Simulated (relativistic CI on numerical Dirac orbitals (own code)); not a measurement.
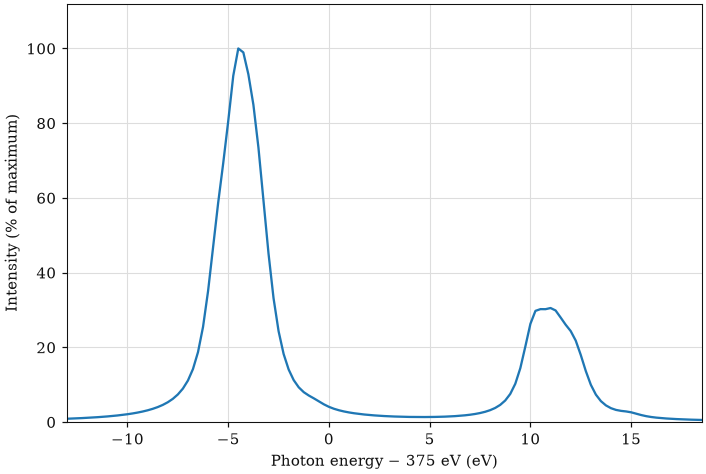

M₂,₃ X-ray absorption of Nb V (Nb⁴⁺), [Kr] 4d, in a field of Oh symmetry with 10Dq = 7,250 cm⁻¹. Multiplet model: relativistic Dirac–Coulomb–Breit theory, one configuration a step, Slater integrals scaled by 0.7, 300 K, Voigt broadening (Lorentzian 1.2 eV, Gaussian 0.4 eV full widths), computed with a radial Dirac CI code.

**Give the peaks, the centroid and the ground-state spin.**

The main maxima lie at 370.6 eV (100) and 386.0 eV (31), heights in % of the largest; the centroid is at 374.7 eV. The lower edge holds 0.74 of the intensity (branching ratio, edges parted at 380 eV), and the core spin-orbit splitting of the orbitals is 15.8 eV. The ground state has S = 0.50.

Limits of the model: free-ion energies, so absolute edge positions are off by a few eV from solids.
